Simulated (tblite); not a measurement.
**Molecular dynamics of C3HF5O2**

The run: molecular dynamics of C3HF5O2 (pentafluoropropionic acid), SMILES O=C(O)C(F)(F)C(F)(F)F. Method and program: GFN2-xTB Langevin dynamics, gas phase (tblite 0.8.0).

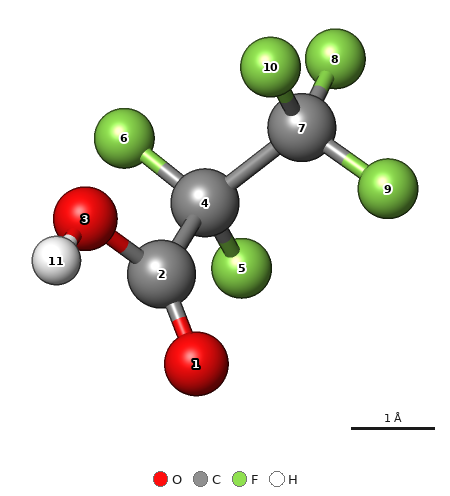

The structure as given in the input (ball-and-stick view, seen at a tilt; atoms are numbered from 1 in the order of the input).

## Input
```
{"job": {"kind": "md", "xc": "GFN2-xTB", "basis": "xTB", "temperature": 200, "steps": 2000, "every": 50}, "charge": 0, "multiplicity": 1}
O      1.661053     0.912910    -1.013435
C      1.187725     0.103293    -0.282501
O      1.725041    -0.396703     0.808551
C     -0.235302    -0.498592    -0.491610
F     -0.554771    -0.509060    -1.798520
F     -0.300370    -1.771336    -0.053950
C     -1.288638     0.350027     0.276230
F     -2.498827    -0.188160     0.217951
F     -1.355880     1.579424    -0.227715
F     -0.949294     0.460672     1.562333
H      2.614688    -0.039806     0.976703
```

The first line tells a small driver script what to run in tblite; the rest is the geometry in Å.

Machine: 1 CPU thread, shared host.

Launched with:
```bash
OMP_NUM_THREADS=1 python <driver script> task.json out
```

## Log
```
t/fs     T/K      E/eV
    0.0   175.5  -1053.47609
   25.0    77.7  -1053.31163
   50.0    81.6  -1053.29332
   75.0    99.3  -1053.30555
  100.0   124.6  -1053.24631
  125.0    79.7  -1053.16538
  150.0   114.8  -1053.13978
  175.0   196.3  -1053.19404
  200.0   195.1  -1053.16144
  225.0   221.3  -1053.26369
  250.0   243.5  -1053.20762
  275.0   152.4  -1053.18343
  300.0   189.8  -1053.16512
  325.0   165.3  -1053.18215
  350.0   204.8  -1053.22189
  375.0   210.4  -1053.05015
  400.0   283.1  -1053.00937
  425.0   415.9  -1053.04873
  450.0   340.2  -1053.13334
  475.0   282.1  -1053.15346
  500.0   337.8  -1053.28370
  525.0   246.6  -1053.30974
  550.0   227.1  -1053.30129
  575.0   273.6  -1053.24406
  600.0   177.1  -1053.11868
  625.0   263.7  -1053.07465
  650.0   238.7  -1053.15569
  675.0   266.9  -1053.17937
  700.0   170.5  -1053.20037
  725.0   133.0  -1053.22011
  750.0   175.6  -1053.26646
  775.0   203.0  -1053.17726
  800.0   262.6  -1053.19295
  825.0   201.8  -1053.19075
  850.0   186.4  -1053.09363
  875.0   205.7  -1053.16403
  900.0   198.2  -1053.22870
  925.0   212.1  -1053.27379
  950.0   191.5  -1053.24053
  975.0   195.7  -1053.11117
 1000.0   200.2  -1053.14312
```

## Trajectory as extended XYZ (Å, eV, eV/Å), 9 of the 41 frames kept, from step=0 to step=40
```
11
Properties=species:S:1:pos:R:3:forces:R:3 step=0 time_fs=0.0 energy=-1053.47609 temperature=175.5
O     1.6611    0.9129   -1.0134    0.0030   0.0032  -0.0076
C     1.1877    0.1033   -0.2825   -0.0017  -0.0068   0.0045
O     1.7250   -0.3967    0.8086    0.0023  -0.0010   0.0008
C    -0.2353   -0.4986   -0.4916    0.0006   0.0002   0.0009
F    -0.5548   -0.5091   -1.7985   -0.0035  -0.0005   0.0037
F    -0.3004   -1.7713   -0.0540    0.0011   0.0008  -0.0017
C    -1.2886    0.3500    0.2762    0.0005  -0.0015  -0.0046
F    -2.4988   -0.1882    0.2180   -0.0005   0.0016   0.0014
F    -1.3559    1.5794   -0.2277    0.0016   0.0026   0.0055
F    -0.9493    0.4607    1.5623   -0.0044  -0.0023  -0.0055
H     2.6147   -0.0398    0.9767    0.0010   0.0037   0.0025
11
Properties=species:S:1:pos:R:3:forces:R:3 step=5 time_fs=125.0 energy=-1053.16538 temperature=79.7
O     1.9119    0.7122   -0.9840   -0.4562  -0.4041   0.2042
C     1.2510    0.0787   -0.2129   -1.5909   1.2346  -3.4051
O     1.5361   -0.3200    0.9285    3.0315  -0.9944   3.0765
C    -0.2469   -0.4304   -0.5254    0.7621  -0.4822   0.3058
F    -0.4992   -0.3729   -1.8370   -0.0826  -0.2634   0.0159
F    -0.2945   -1.7434   -0.0943   -0.0589   0.6227  -0.5911
C    -1.3382    0.3278    0.2485    0.9013   0.9325   0.4438
F    -2.5139   -0.2250    0.1683   -0.5487  -0.2140  -0.0052
F    -1.4077    1.5849   -0.2315   -0.1315  -0.3013   0.2525
F    -0.9922    0.4246    1.5585   -0.3018  -0.0203  -0.6180
H     2.5472   -0.1955    1.0567   -1.5243  -0.1100   0.3206
11
Properties=species:S:1:pos:R:3:forces:R:3 step=10 time_fs=250.0 energy=-1053.20762 temperature=243.5
O     1.8711    0.3665   -1.2798   -0.8916  -0.5644   1.3348
C     1.2433   -0.0738   -0.3460    0.9371   0.6549  -0.9691
O     1.6598   -0.2513    0.8901    1.1362   0.7108   0.3785
C    -0.2462   -0.5011   -0.4682   -1.2769  -0.7367  -0.1633
F    -0.6684   -0.5145   -1.7481    0.2792   0.7380  -0.3179
F    -0.4663   -1.7978   -0.1329    0.4265   0.0646   0.7943
C    -1.2655    0.4122    0.3205    0.7754   1.1238   0.2783
F    -2.5225    0.0693    0.2605   -0.4290  -0.4446  -0.6949
F    -1.1378    1.6750   -0.1636   -0.1017  -0.4890  -0.1146
F    -1.0231    0.5387    1.6255    0.6460  -0.3341   0.1537
H     2.5866    0.1283    1.1103   -1.5010  -0.7232  -0.6800
11
Properties=species:S:1:pos:R:3:forces:R:3 step=15 time_fs=375.0 energy=-1053.05015 temperature=210.4
O     1.6799    0.1742   -1.3685    0.2290   0.1793  -0.1482
C     1.1481   -0.1149   -0.3402   -0.0322  -0.0162  -1.0220
O     1.7091   -0.0235    0.8352   -3.6555  -1.9270   0.8526
C    -0.3525   -0.5518   -0.4033    1.7280   0.0439  -0.1584
F    -0.6422   -0.6272   -1.7136   -0.4396   0.0321   0.0446
F    -0.5664   -1.7523    0.1274   -0.1912  -0.5556   0.3223
C    -1.2133    0.4838    0.3135   -0.1270  -0.5445  -0.0591
F    -2.4612    0.0452    0.1501   -0.3332   0.5759   0.8688
F    -1.1071    1.6824   -0.2224   -0.0478   0.4204  -0.1006
F    -0.8217    0.5880    1.6007   -0.7856  -0.1241  -0.4977
H     2.4606    0.4633    0.7501    3.6551   1.9157  -0.1023
11
Properties=species:S:1:pos:R:3:forces:R:3 step=20 time_fs=500.0 energy=-1053.28370 temperature=337.8
O     1.7028    0.2963   -1.4151    0.1853   0.3897  -0.7280
C     1.1547   -0.0606   -0.4361   -0.6702  -0.9260   0.9742
O     1.6834   -0.1199    0.7860   -0.2982   0.3612  -0.8155
C    -0.3385   -0.6356   -0.3826    0.7605   1.0876   1.1201
F    -0.8632   -0.8544   -1.5691   -0.0901  -0.4009  -0.9280
F    -0.3097   -1.7786    0.3144   -0.3297  -0.1737   0.0916
C    -1.2213    0.4917    0.2688   -0.6744  -0.6737   0.8848
F    -2.5683    0.2362    0.2058    1.5225   0.2028   0.2160
F    -0.9849    1.5882   -0.4137   -0.1190   0.6159  -0.2399
F    -0.8861    0.7466    1.5605   -0.4221  -0.3430  -0.9076
H     2.5652    0.2869    0.7251    0.1354  -0.1400   0.3322
11
Properties=species:S:1:pos:R:3:forces:R:3 step=25 time_fs=625.0 energy=-1053.07465 temperature=263.7
O     1.8608    0.2630   -1.2138   -0.0593  -0.1084   0.3080
C     1.2570   -0.2145   -0.3134   -0.4265  -0.2134  -0.0704
O     1.6621   -0.6991    0.8417   -0.7999   0.0232   0.0221
C    -0.3356   -0.4957   -0.3257    0.9604  -0.9513  -1.7758
F    -0.7378   -0.8717   -1.6368    0.5911   0.4500   1.8326
F    -0.4959   -1.5486    0.4827   -0.5032  -0.5707  -0.1537
C    -1.2481    0.5860    0.1769    0.3029   1.5967  -1.2354
F    -2.5102    0.2911    0.0357   -0.8361  -0.1802  -0.1382
F    -1.0180    1.7570   -0.4999   -0.1810  -0.6032   0.2700
F    -1.0157    0.8417    1.4291    0.2424   0.2143   1.3042
H     2.5694   -0.9414    1.0262    0.7089   0.3429  -0.3634
11
Properties=species:S:1:pos:R:3:forces:R:3 step=30 time_fs=750.0 energy=-1053.26646 temperature=175.6
O     1.6581    0.6420   -0.7148    0.3486   0.5027  -0.1748
C     1.1048   -0.1938   -0.0863    0.0900  -0.4437  -0.2509
O     1.5542   -0.9155    0.8929    1.3937   0.1992   1.1496
C    -0.3486   -0.6136   -0.3438   -0.6573  -1.0986  -0.2635
F    -0.5574   -0.9077   -1.6466   -0.0450   0.0940   0.1380
F    -0.6930   -1.7270    0.3539    0.0417   0.3384  -0.1409
C    -1.1770    0.5972    0.0687   -0.3088   0.7083   0.1291
F    -2.4866    0.4660    0.2046    0.0915  -0.4006   0.2556
F    -1.0240    1.4925   -0.9124    0.2406   0.3944   0.6069
F    -0.6859    1.0433    1.2684   -0.4359   0.0820  -1.0286
H     2.4489   -0.6132    1.2231   -0.7590  -0.3760  -0.4205
11
Properties=species:S:1:pos:R:3:forces:R:3 step=35 time_fs=875.0 energy=-1053.16403 temperature=205.7
O     1.9269    0.4713   -0.5509   -0.9014  -0.7766   0.4811
C     1.2269   -0.3573   -0.0255   -0.2552   1.2036  -0.2387
O     1.6381   -1.2568    0.8403   -1.7866   0.1615  -0.5313
C    -0.3293   -0.4748   -0.3508    0.9056  -1.0744  -0.7739
F    -0.3149   -0.5946   -1.7265   -0.5384   0.3224   0.6283
F    -0.7784   -1.6728    0.0983   -0.0613   0.5069   0.0487
C    -1.2983    0.6789    0.0945    0.9650  -1.1354   0.3939
F    -2.5428    0.2453    0.1828   -0.1389   0.1443  -0.2283
F    -1.1753    1.6797   -0.7193   -0.3504   0.8465  -0.8773
F    -0.9469    1.1296    1.2983    0.0956  -0.0676   0.4578
H     2.5291   -1.0156    0.9767    2.0658  -0.1312   0.6397
11
Properties=species:S:1:pos:R:3:forces:R:3 step=40 time_fs=1000.0 energy=-1053.14312 temperature=200.2
O     1.7979    0.4996   -0.4869   -0.9692  -0.3956  -0.1151
C     1.0595   -0.3203   -0.0114    1.7612  -0.3510   0.1757
O     1.4190   -1.0959    1.0073    1.4033   0.2172  -0.2094
C    -0.3760   -0.6599   -0.4500   -0.0686   2.3164   0.8802
F    -0.5241   -0.6271   -1.7664   -0.0581  -0.7664  -0.7305
F    -0.7962   -1.7922    0.0987   -0.3728  -0.1116  -0.2762
C    -1.1499    0.6606    0.0621   -0.2574  -0.6629   0.0083
F    -2.4204    0.4654    0.3936   -0.1135  -0.1441  -0.2907
F    -1.1041    1.5846   -0.9041    0.1116  -0.3293   0.6858
F    -0.5681    1.1011    1.1804    0.1519   0.3486  -0.1849
H     2.4189   -0.9713    1.1623   -1.5884  -0.1213   0.0568
```

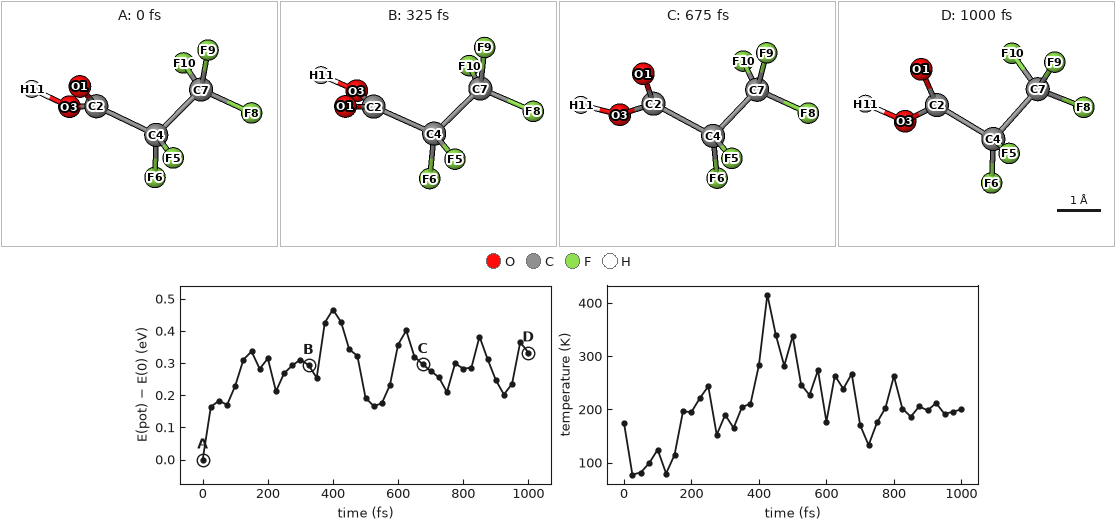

Frames of the molecular dynamics (ball-and-stick, seen at a tilt) above the curves, on which the letters mark them. The trajectory kept here has 41 frames over 1000 fs. The temperature starts at 176 K, ranges from 78 to 416 K and averages 218 K over the second half. The potential energy ends 0.333 eV above its first value. After an unweighted best fit of the last frame on the first, the root-mean-square displacement is 0.32 Å, and O1 has moved furthest (0.58 Å).

## Key numbers

```tsv
quantity	value
outcome	finished
mean temperature over the second half	218 K
trajectory	41 frames kept, 1000 fs
wall time	30 s
peak memory	0.19 GiB
```
